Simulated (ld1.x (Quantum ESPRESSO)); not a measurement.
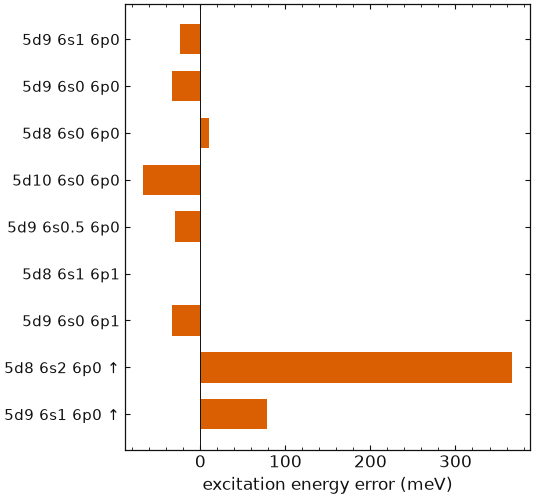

Figure 1. Errors, all-electron minus pseudo, of the energies of valence configurations relative to the unpolarised reference 5d8 6s2 6p0. An arrow marks spin-polarised runs filled by Hund’s rule.

- Worst configuration: 5d8 6s2 6p0 ↑ (neutral): the error is +366 meV on an all-electron energy of -0.52 eV relative to the reference, or 71 %.
- Errors in meV: 5d9 6s1 6p0: -24; 5d9 6s0 6p0: -33; 5d8 6s0 6p0: +9.9; 5d10 6s0 6p0: -67; 5d9 6s0.5 6p0: -29; 5d8 6s1 6p1: -1.0; 5d9 6s0 6p1: -33; 5d8 6s2 6p0 ↑: +366; 5d9 6s1 6p0 ↑: +79.
- Configurations within 10 meV and within 50 meV: 2 and 6 of 9. The potential isn't sound: its ghost test gives ghost state below the valence levels: p at -266.8 eV (s not tested); its overlap operator has a negative eigenvalue, -0.2.

Pseudopotential generation for Pt (part 1 of 2)

Platinum (Pt, Z = 78), core [Xe] 4f14, reference valence 5d8 6s2 6p0, valence charge 10. Computed at this level: ultrasoft potential, LDA (PZ), scalar-relativistic, made with ld1.x (Quantum ESPRESSO) 7.5.

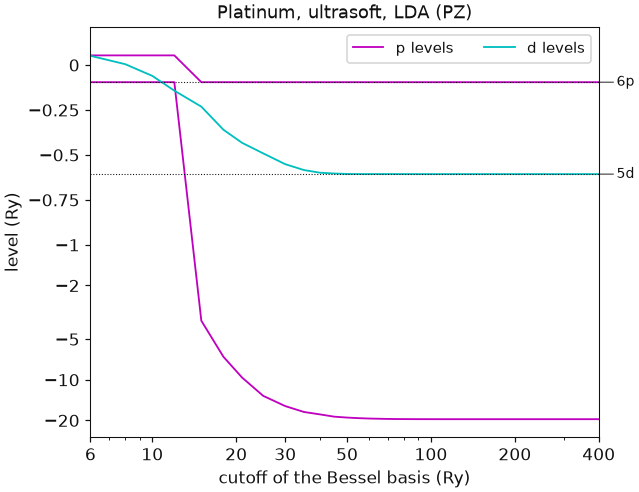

Figure 2. The pseudo-atom Hamiltonian at the reference potential is diagonalised in spherical Bessel functions (20 bohr box) up to the cutoff. Curves: the lowest levels of each channel that holds a bound state. Dotted lines: the all-electron valence levels.

- Ghost states: ghost state below the valence levels: p at -266.8 eV (s not tested). A ghost is a state of the pseudo-atom that lies below a valence level of its channel, or is bound in a channel without one, and matches no all-electron valence level; bound levels above the valence ones can be real empty states. In Ry: p -19.61.
- All-electron valence levels: 6p: -0.10 Ry; 5d: -0.61 Ry.
- Onset of the ghost: the lowest p curve lies clearly below the lowest valence level of its channel from about 15 Ry on and ends at -19.61 Ry. The potential isn't sound: its overlap operator has a negative eigenvalue, -0.2.

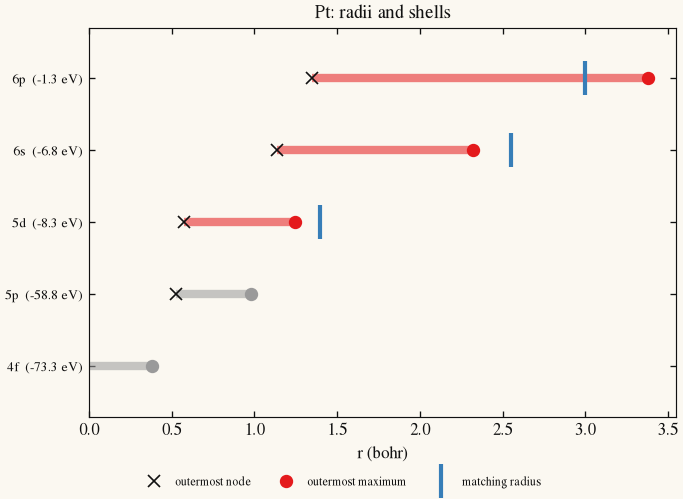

Figure 3. Outer shells of the all-electron reference atom: each bar runs from the outermost node (or the nucleus) to the outermost maximum of u(r); the tick is the radius chosen for the pseudo-wave. Shells without a tick have no pseudo-wave of their own. Levels, nodes and maxima are from ld1.x, scalar-relativistic.

- Radii against the shells: 5d: 1.40 bohr, outside the maximum; 6s: 2.55 bohr, outside the maximum; 6p: 3.00 bohr, between node and maximum.

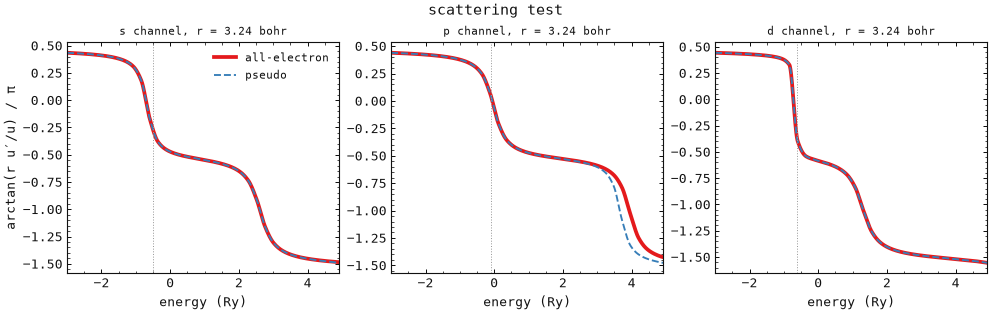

Figure 4. Unwrapped phase arctan(r u′/u) in units of π against energy, all-electron (solid) and pseudo (dashed); the pseudo phase is matched to the all-electron one at the reference energy. Here u = r R(r). A near-vertical step is a level narrower than the spacing of the points behind the curves. The dotted line marks the reference energy of the channel.

- Range over which the phases agree within 0.05 rad: s: over the whole range drawn; p: up to about 3.0 Ry; d: over the whole range drawn.
- First channel to depart above its reference energy: the p channel: its phase error passes 0.05 rad 3.1 Ry above its reference energy, while s stays within 0.05 rad to the top of the range.

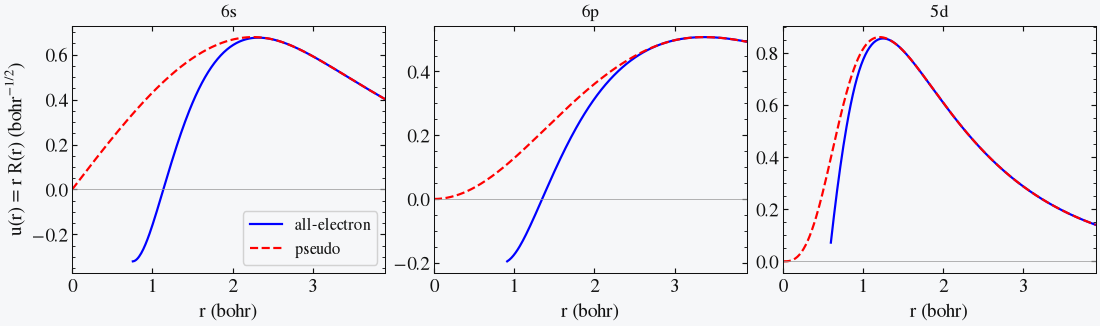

Figure 5. Partial waves u(r) = r R(r), all-electron (solid) and pseudo (dashed). The innermost oscillations of some all-electron curves aren't drawn. Reference configuration 5d8 6s2 6p0.

- Matching radii: 6s at 2.55 bohr; 6p at 3.00 bohr; 5d at 1.40 bohr. The curves merge smoothly, so the plot gives these only roughly.
- Nodes of the pseudo-waves: 6s has no node; 6p has no node; 5d has no node.

Input and output of the run follow.

Input:
```
 &input
   title='Pt', zed=78., rel=1, dft='PZ', iswitch=3,
   config='[Xe] 4f14 5d8 6s2 6p0',
   nld=3, rlderiv=3.25, eminld=-3.0, emaxld=5.0, deld=0.02
 /
 &inputp
   pseudotype=3, tm=.true., lloc=-1, rcloc=1.20,
   nlcc=.false.,
   which_augfun='PSQ', rmatch_augfun_nc=.true.,
   file_pseudopw='Pt.UPF', file_wfcaegen='ae.wfc', file_wfcncgen='nc.wfc', file_beta='beta', file_chi='chi', file_wfcusgen='us.wfc'
 /
6
6S  1  0   2.00   0.00  2.30  2.55  0.0
6S  1  0   0.00   3.05  2.30  2.55  0.0
6P  2  1   0.00   0.00  2.45  3.00  0.0
6P  2  1   0.00   0.30  2.45  3.00  0.0
5D  3  2   8.00   0.00  1.25  1.40  0.0
5D  3  2   0.00   1.65  1.25  1.40  0.0
 &test
   configts(1)='5d8 6s2 6p0'
 /
```

Input of the test run:
```
 &input
   title='Pt', zed=78., rel=1, dft='PZ', iswitch=2,
   config='[Xe] 4f14 5d8 6s2 6p0'
 /
 &test
   file_pseudo='Pt.UPF', nconf=10,
   configts(1)='5d8 6s2 6p0',
   configts(2)='5d9 6s1 6p0',
   configts(3)='5d9 6s0 6p0',
   configts(4)='5d8 6s0 6p0',
   configts(5)='5d10 6s0 6p0',
   configts(6)='5d9 6s0.5 6p0',
   configts(7)='5d8 6s1 6p1',
   configts(8)='5d9 6s0 6p1',
   configts(9)='5d8 6s2 6p0', lsdts(9)=1,
   configts(10)='5d9 6s1 6p0', lsdts(10)=1
 /
```

Command:
```bash
ld1.x < Pt.in > Pt.out
```

Log:
```
     Program LD1 v.7.5
     --------------------------- All-electron run ----------------------------

     Pt
     scalar relativistic calculation

     atomic number is 78.00
     dft =PZ   lsd =0 sic =0 latt =0  beta=0.20 tr2=1.0E-14
     Exchange-correlation= PZ
                           (   1   1   0   0   0   0   0)
     mesh =1277 r(mesh) =  98.81913 a.u. xmin = -7.00 dx = 0.01250
     1 Ry =  13.60569312 eV, c = 137.03599908

     n l     nl                  e(Ry)          e(Ha)          e(eV)
     1 0     1S 1( 2.00)     -5760.7061     -2880.3531    -78378.4000
     2 0     2S 1( 2.00)     -1012.2711      -506.1356    -13772.6506
     2 1     2P 1( 6.00)      -877.5674      -438.7837    -11939.9129
     3 0     3S 1( 2.00)      -237.9078      -118.9539     -3236.9003
     3 1     3P 1( 6.00)      -198.6904       -99.3452     -2703.3210
     4 0     4S 1( 2.00)       -51.2368       -25.6184      -697.1116
     4 1     4P 1( 6.00)       -38.3728       -19.1864      -522.0883
     3 2     3D 1(10.00)      -156.1152       -78.0576     -2124.0552
     5 0     5S 1( 2.00)        -7.7099        -3.8550      -104.8988
     5 1     5P 1( 6.00)        -4.3237        -2.1619       -58.8275
     4 2     4D 1(10.00)       -22.7549       -11.3775      -309.5968
     4 3     4F 1(14.00)        -5.3883        -2.6942       -73.3121
     5 2     5D 1( 8.00)        -0.6067        -0.3033        -8.2543
     6 0     6S 1( 2.00)        -0.4985        -0.2492        -6.7824
     6 1     6P 1( 0.00)        -0.0956        -0.0478        -1.3002

     final scf error:  4.2E-15 reached in  30 iterations

     Etot =  -36806.418061 Ry,  -18403.209030 Ha, -500776.829090 eV

     Ekin =   41049.774952 Ry,   20524.887476 Ha,  558510.640759 eV
     Encl =  -91476.875709 Ry,  -45738.437854 Ha,-1244606.298745 eV
     Eh   =   14308.247703 Ry,    7154.123851 Ha,  194673.627369 eV
     Exc  =    -687.565006 Ry,    -343.782503 Ha,   -9354.798473 eV

     normalization and overlap integrals

     s(1S/1S) =  1.000000  <r> =   0.0172  <r2> =    0.0004  r(max) =   0.0106
     s(2S/2S) =  1.000000  <r> =   0.0724  <r2> =    0.0062  r(max) =   0.0612
     s(2P/2P) =  1.000000  <r> =   0.0652  <r2> =    0.0052  r(max) =   0.0507
     s(3S/3S) =  1.000000  <r> =   0.1872  <r2> =    0.0401  r(max) =   0.1726
     s(3P/3P) =  1.000000  <r> =   0.1883  <r2> =    0.0411  r(max) =   0.1726
     s(4S/4S) =  1.000000  <r> =   0.4153  <r2> =    0.1947  r(max) =   0.3890
     s(4P/4P) =  1.000000  <r> =   0.4422  <r2> =    0.2223  r(max) =   0.4089
     s(3D/3D) =  1.000000  <r> =   0.1705  <r2> =    0.0340  r(max) =   0.1396
     s(5S/5S) =  1.000000  <r> =   0.9498  <r2> =    1.0127  r(max) =   0.8657
     s(5P/5P) =  1.000000  <r> =   1.0994  <r2> =    1.3686  r(max) =   0.9810
     s(4D/4D) =  1.000000  <r> =   0.4685  <r2> =    0.2538  r(max) =   0.4193
     s(4F/4F) =  1.000000  <r> =   0.5160  <r2> =    0.3244  r(max) =   0.3842
     s(5D/5D) =  1.000000  <r> =   1.6385  <r2> =    3.2272  r(max) =   1.2439
     s(6S/6S) =  1.000000  <r> =   2.8082  <r2> =    9.0408  r(max) =   2.3240
     s(6P/6P) =  1.000000  <r> =   4.4182  <r2> =   23.2444  r(max) =   3.3814

     ------------------------ End of All-electron run ------------------------

     --------------------- Generating US pseudopotential ---------------------

      Generating local potential from pseudized AE potential:
      Matching radius rcloc =   1.2000

      Local pseudo, rcloc= 1.213 Estimated cut-off energy=    17.14 Ry
      Wfc-us  6S rcutus= 2.568  Estimated cut-off energy=     6.98 Ry
      Wfc-us  6S rcutus= 2.568  Estimated cut-off energy=    14.89 Ry
      Wfc-us  6P rcutus= 2.984  Estimated cut-off energy=     8.23 Ry
      Wfc-us  6P rcutus= 2.984  Estimated cut-off energy=     8.83 Ry
      Wfc-us  5D rcutus= 1.410  Estimated cut-off energy=    56.67 Ry
      Wfc-us  5D rcutus= 1.410  Estimated cut-off energy=    62.57 Ry

     Q pseudized with Bessel functions
     Expected ecutrho=     265.8563 due to l1=  2   l2=  2

     ------------------- End of pseudopotential generation -------------------

     --------------------------- All-electron run ----------------------------

     Pt
     scalar relativistic calculation

     atomic number is 78.00
     dft =PZ   lsd =0 sic =0 latt =0  beta=0.20 tr2=1.0E-14
     Exchange-correlation= PZ
                           (   1   1   0   0   0   0   0)
     mesh =1277 r(mesh) =  98.81913 a.u. xmin = -7.00 dx = 0.01250
     1 Ry =  13.60569312 eV, c = 137.03599908

     n l     nl                  e(Ry)          e(Ha)          e(eV)
     1 0     1S 1( 2.00)     -5760.7061     -2880.3531    -78378.4000
     2 0     2S 1( 2.00)     -1012.2711      -506.1356    -13772.6506
     2 1     2P 1( 6.00)      -877.5674      -438.7837    -11939.9129
     3 0     3S 1( 2.00)      -237.9078      -118.9539     -3236.9003
     3 1     3P 1( 6.00)      -198.6904       -99.3452     -2703.3210
     4 0     4S 1( 2.00)       -51.2368       -25.6184      -697.1116
     4 1     4P 1( 6.00)       -38.3728       -19.1864      -522.0883
     3 2     3D 1(10.00)      -156.1152       -78.0576     -2124.0552
     5 0     5S 1( 2.00)        -7.7099        -3.8550      -104.8988
     5 1     5P 1( 6.00)        -4.3237        -2.1619       -58.8275
     4 2     4D 1(10.00)       -22.7549       -11.3775      -309.5968
     4 3     4F 1(14.00)        -5.3883        -2.6942       -73.3121
     5 2     5D 1( 8.00)        -0.6067        -0.3033        -8.2543
     6 0     6S 1( 2.00)        -0.4985        -0.2492        -6.7824
     6 1     6P 1( 0.00)        -0.0956        -0.0478        -1.3002

     final scf error:  4.2E-15 reached in  30 iterations

     Etot =  -36806.418061 Ry,  -18403.209030 Ha, -500776.829090 eV

     Ekin =   41049.774952 Ry,   20524.887476 Ha,  558510.640759 eV
     Encl =  -91476.875709 Ry,  -45738.437854 Ha,-1244606.298745 eV
     Eh   =   14308.247703 Ry,    7154.123851 Ha,  194673.627369 eV
     Exc  =    -687.565006 Ry,    -343.782503 Ha,   -9354.798473 eV

     normalization and overlap integrals

     s(1S/1S) =  1.000000  <r> =   0.0172  <r2> =    0.0004  r(max) =   0.0106
     s(2S/2S) =  1.000000  <r> =   0.0724  <r2> =    0.0062  r(max) =   0.0612
     s(2P/2P) =  1.000000  <r> =   0.0652  <r2> =    0.0052  r(max) =   0.0507
     s(3S/3S) =  1.000000  <r> =   0.1872  <r2> =    0.0401  r(max) =   0.1726
     s(3P/3P) =  1.000000  <r> =   0.1883  <r2> =    0.0411  r(max) =   0.1726
     s(4S/4S) =  1.000000  <r> =   0.4153  <r2> =    0.1947  r(max) =   0.3890
     s(4P/4P) =  1.000000  <r> =   0.4422  <r2> =    0.2223  r(max) =   0.4089
     s(3D/3D) =  1.000000  <r> =   0.1705  <r2> =    0.0340  r(max) =   0.1396
     s(5S/5S) =  1.000000  <r> =   0.9498  <r2> =    1.0127  r(max) =   0.8657
     s(5P/5P) =  1.000000  <r> =   1.0994  <r2> =    1.3686  r(max) =   0.9810
     s(4D/4D) =  1.000000  <r> =   0.4685  <r2> =    0.2538  r(max) =   0.4193
     s(4F/4F) =  1.000000  <r> =   0.5160  <r2> =    0.3244  r(max) =   0.3842
     s(5D/5D) =  1.000000  <r> =   1.6385  <r2> =    3.2272  r(max) =   1.2439
     s(6S/6S) =  1.000000  <r> =   2.8082  <r2> =    9.0408  r(max) =   2.3240
     s(6P/6P) =  1.000000  <r> =   4.4182  <r2> =   23.2444  r(max) =   3.3814

     ------------------------ End of All-electron run ------------------------

     Computing logarithmic derivative in   3.23672
     Computing logarithmic derivative in   3.23672
     Computing the partial wave expansion
     R is outside the sphere for l=    0 j= 0.00
     R is outside the sphere for l=    0 j= 0.00
     R is outside the sphere for l=    1 j= 0.00
     R is outside the sphere for l=    1 j= 0.00
     R is outside the sphere for l=    2 j= 0.00
     R is outside the sphere for l=    2 j= 0.00

     ---------------------- Testing the pseudopotential ----------------------

     Pt
     scalar relativistic calculation

     atomic number is 78.00   valence charge is 10.00
     dft =PZ   lsd =0 sic =0 latt =0  beta=0.20 tr2=1.0E-14
     mesh =1277 r(mesh) =  98.81913 xmin = -7.00 dx = 0.01250

     n l     nl             e AE (Ry)        e PS (Ry)    De AE-PS (Ry)
     3 2     5D   1( 8.00)       -0.60668       -0.60669        0.00000
     1 0     6S   1( 2.00)       -0.49850       -0.49850        0.00000
     2 1     6P   1( 0.00)       -0.09557       -0.09557        0.00000

     eps = 2.5E-17  iter =  4

     Etot =  -36806.418061 Ry,  -18403.209030 Ha, -500776.829090 eV
     Etotps =   -52.376457 Ry,     -26.188228 Ha,    -712.617998 eV

     Ekin =      42.477417 Ry,      21.238709 Ha,     577.934706 eV
     Encl =    -143.805374 Ry,     -71.902687 Ha,   -1956.571795 eV
     Ehrt =      49.078211 Ry,      24.539106 Ha,     667.743084 eV
     Ecxc =      -8.294399 Ry,      -4.147199 Ha,    -112.851043 eV
     Epseu=       8.167687 Ry,       4.083844 Ha,     111.127050 eV

     ---------------------- End of pseudopotential test ----------------------
```

Output of the test run (extracts):
```
     ---------------------- Testing the pseudopotential ----------------------

     Pt
     scalar relativistic calculation

     atomic number is 78.00   valence charge is 10.00
     dft =PZ   lsd =0 sic =0 latt =0  beta=0.20 tr2=1.0E-14
     mesh =1277 r(mesh) =  98.81913 xmin = -7.00 dx = 0.01250

     n l     nl             e AE (Ry)        e PS (Ry)    De AE-PS (Ry)
     3 2     5D   1( 8.00)       -0.60668       -0.60669        0.00000
     1 0     6S   1( 2.00)       -0.49850       -0.49850        0.00000
     2 1     6P   1( 0.00)       -0.09557       -0.09557        0.00000

     eps = 2.5E-17  iter =  4

     Etot =  -36806.418061 Ry,  -18403.209030 Ha, -500776.829090 eV
     Etotps =   -52.376457 Ry,     -26.188228 Ha,    -712.617998 eV

     Ekin =      42.477417 Ry,      21.238709 Ha,     577.934706 eV
     Encl =    -143.805374 Ry,     -71.902687 Ha,   -1956.571795 eV
     Ehrt =      49.078211 Ry,      24.539106 Ha,     667.743084 eV
     Ecxc =      -8.294399 Ry,      -4.147199 Ha,    -112.851043 eV
     Epseu=       8.167687 Ry,       4.083844 Ha,     111.127050 eV

     ---------------------- End of pseudopotential test ----------------------

     ---------------------- Testing the pseudopotential ----------------------

     Pt
     scalar relativistic calculation

     atomic number is 78.00   valence charge is 10.00
     dft =PZ   lsd =0 sic =0 latt =0  beta=0.20 tr2=1.0E-14
     mesh =1277 r(mesh) =  98.81913 xmin = -7.00 dx = 0.01250

     n l     nl             e AE (Ry)        e PS (Ry)    De AE-PS (Ry)
     3 2     5D   1( 9.00)       -0.46871       -0.46675       -0.00196
     1 0     6S   1( 1.00)       -0.43875       -0.43937        0.00062
     2 1     6P   1( 0.00)       -0.07068       -0.07080        0.00012

     eps = 1.9E-16  iter = 10

     Etot =  -36806.486437 Ry,  -18403.243218 Ha, -500777.759391 eV
     Etotps =   -52.443032 Ry,     -26.221516 Ha,    -713.523806 eV
     dEtot_ae =      -0.068376 Ry
     dEtot_ps =      -0.066576 Ry,   Delta E=      -0.001800 Ry

     Ekin =      44.871684 Ry,      22.435842 Ha,     610.510365 eV
     Encl =    -146.857989 Ry,     -73.428995 Ha,   -1998.104731 eV
     Ehrt =      50.426626 Ry,      25.213313 Ha,     686.089205 eV
     Ecxc =      -8.519480 Ry,      -4.259740 Ha,    -115.913424 eV
     Epseu=       7.636125 Ry,       3.818063 Ha,     103.894780 eV

     ---------------------- End of pseudopotential test ----------------------

     ---------------------- Testing the pseudopotential ----------------------

     Pt
     scalar relativistic calculation

     atomic number is 78.00   valence charge is 10.00
     dft =PZ   lsd =0 sic =0 latt =0  beta=0.20 tr2=1.0E-14
     mesh =1277 r(mesh) =  98.81913 xmin = -7.00 dx = 0.01250

     n l     nl             e AE (Ry)        e PS (Ry)    De AE-PS (Ry)
     3 2     5D   1( 9.00)       -1.07265       -1.06932       -0.00333
     1 0     6S   1( 0.00)       -0.97457       -0.97468        0.00011
     2 1     6P   1( 0.00)       -0.50257       -0.50227       -0.00030

     eps = 1.6E-16  iter =  7

     Etot =  -36805.784909 Ry,  -18402.892454 Ha, -500768.214620 eV
     Etotps =   -51.740850 Ry,     -25.870425 Ha,    -703.970125 eV
     dEtot_ae =       0.633152 Ry
     dEtot_ps =       0.635607 Ry,   Delta E=      -0.002455 Ry

     Ekin =      45.942928 Ry,      22.971464 Ha,     625.085379 eV
     Encl =    -141.171947 Ry,     -70.585973 Ha,   -1920.742187 eV
     Ehrt =      44.609709 Ry,      22.304854 Ha,     606.946010 eV
     Ecxc =      -8.084402 Ry,      -4.042201 Ha,    -109.993894 eV
     Epseu=       6.962862 Ry,       3.481431 Ha,      94.734568 eV

     ---------------------- End of pseudopotential test ----------------------
```

(Continued in part 2.) Outcome of the run: generated, but the overlap operator is not positive, so unusable.

The run behind this took 2.2 s of wall time on one thread (processor not recorded).
